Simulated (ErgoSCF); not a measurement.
**SnH2F (SMILES [F][SnH2]) at 3 levels**

Wanted: a comparison of 3 runs (UHF/STO-3G, UHF/3-21G, UPBE/3-21G) of SnH2F. 

Program for the calculation: ErgoSCF 3.8.

6 further runs of the same task are left out: 2 that didn't finish, 4 set aside as unsound or not needed.

**1. The molecule**

SnH2F: 4 atoms, total charge 0, spin state doublet. As SMILES, `[F][SnH2]`. The coordinates come from a PBE0-D4/def2-TZVP relaxation.

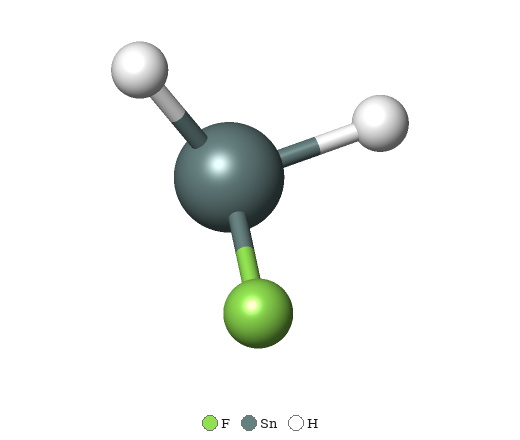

The structure, seen from a chosen angle (fluorine green, tin teal, hydrogen white).

**2. The energy at UHF/STO-3G (run 1)**

run.inp reads:

```
# HF on FH2Sn
set_nthreads("env")
molecule_inline Angstrom
F       -1.552600      -0.190000       0.640700
Sn       0.028300      -0.242200      -0.468300
H        1.184100      -1.054400       0.524100
H        0.395700       1.426200      -0.716700
EOF
tmpdir = "."
spin_polarization = 1
scf.output_mulliken_pop = 1
scf.max_number_of_iterations = 120
scf.use_diagonalization = 1
basis = "STO-3G"
run "HF"
```

The basis set STO-3G is read from a file made from the Basis Set Exchange's data (not shown).

On the command line:

```
$ ergo run.inp
```

Log:

```text
[...]
INSC SCF_general constructor, number of basis functions: 34
[...]
INSC Energy   1 =      -6242.09799613557
[...]
INDE E_LUMO =          0.17018608589
[...]
INSC Energy  16 =      -6062.45067048761  ( diff     -0.000000000004547 )
[...]
RESC CONVERGED after  16 iterations.
RESC FINAL ENERGY:      -6062.45067048761
RESC FINAL <S2> =          0.75301127634
[...]
INSC SCF: dipole_moment_x [atomic units] =       0.37721277
INSC SCF: dipole_moment_y [atomic units] =      -0.22838944
INSC SCF: dipole_moment_z [atomic units] =      -0.69643046
[...]
```

It took 9.3 s on 1 thread of Intel Xeon Platinum 8259CL at 2.50GHz (Skylake/Cascade Lake), shared host; peak memory 0.27 GiB.

**3. The energy at UHF/3-21G (run 2)**

input.xyz reads:

```xyz
4
FH2Sn
F     -1.552600    -0.190000     0.640700
Sn     0.028300    -0.242200    -0.468300
H      1.184100    -1.054400     0.524100
H      0.395700     1.426200    -0.716700
```

job.ego reads:

```
set_nthreads(1)
molecule "input.xyz"
scf.use_diagonalization = 1
scf.output_mulliken_pop = 1
scf.max_number_of_iterations = 120
basis = "3-21G"
charge = 0
tmpdir = "."
spin_polarization = 1
run "HF"
```

The basis set 3-21G is read from a file made from the Basis Set Exchange's data (not shown).

On the command line:

```
$ ergo < job.ego
```

Log:

```text
[...]
INSC SCF_general constructor, number of basis functions: 44
[...]
INSC Energy   1 =      -5109.52170569624
[...]
INDE E_LUMO =         -0.00105010019
[...]
INSC Energy  20 =      -6096.32345084070  ( diff      0.000000000003638 )
[...]
RESC CONVERGED after  20 iterations.
RESC FINAL ENERGY:      -6096.32345084070
RESC FINAL <S2> =          0.75204821897
[...]
INSC SCF: dipole_moment_x [atomic units] =       0.80526121
INSC SCF: dipole_moment_y [atomic units] =      -0.20924613
INSC SCF: dipole_moment_z [atomic units] =      -0.93022300
[...]
```

It took 14 s on 1 thread of Intel Xeon Platinum 8259CL at 2.50GHz (Skylake/Cascade Lake), shared host; peak memory 0.27 GiB.

**4. A single-point energy at UPBE/3-21G (run 3)**

job.ego reads:

```
set_nthreads(1)
scf.output_mulliken_pop = 1
scf.use_diagonalization = 1
tmpdir = "."
XC.radint = 1e-11
XC.sparse_mode = 0
spin_polarization = 1
scf.max_number_of_iterations = 120
basis = "3-21G"
XC.angint = 41
molecule_inline
F  -2.93398878 -0.35904796 1.21074753
Sn 0.05347925 -0.45769167 -0.88495874
H  2.23762470 -1.99252723 0.99040546
H  0.74776463 2.69512740 -1.35436671
EOF
run "PBE"
```

The basis set 3-21G is read from a file made from the Basis Set Exchange's data (not shown).

On the command line:

```
$ ergo job.ego
```

Log:

```text
[...]
INDF Weighted mixed functional:
[...]
INSC Energy   1 =      -5121.86688617814
[...]
INDE E_LUMO =         -0.14707767945
[...]
INSC Energy  30 =      -6098.62641895252  ( diff     -0.000000000005457 )
[...]
RESC CONVERGED after  30 iterations.
RESC FINAL ENERGY:      -6098.62641895252
RESC FINAL <S2> =          0.75045746488
[...]
INSC SCF: dipole_moment_x [atomic units] =       0.54391406
INSC SCF: dipole_moment_y [atomic units] =      -0.04944049
INSC SCF: dipole_moment_z [atomic units] =      -0.44461483
[...]
```

It took 22 s on 1 thread of Intel Xeon Platinum 8259CL at 2.50GHz (Skylake/Cascade Lake), shared host; peak memory 0.27 GiB.

**5. Overview of the runs**

```csv
run,level,integration grid,radint,energy (Eh),dipole moment (D),⟨S²⟩,wall time
1,UHF/STO-3G,–,–,-6062.450670,2.10,0.753,9.3 s
2,UHF/3-21G,–,–,-6096.323451,3.17,0.752,14 s
3,UPBE/3-21G,Turbo,1e-11,-6098.626419,1.79,0.750,22 s
```

**6. Outcome**

| quantity | value |
| --- | --- |
| run 3: total energy | -6098.62642 Eh |
| run 3: dipole moment | 1.79 D |
| run 3: ⟨S²⟩ | 0.750 |

In words: The dipole moment (its size) runs from 1.79 D (UPBE/3-21G) to 3.17 D (UHF/3-21G). In run 1 the basis is minimal, so the values are rough. In runs 1, 2, 3 relativity is left out where basis or elements ask for it. All runs together took 46 s, the longest 22 s.
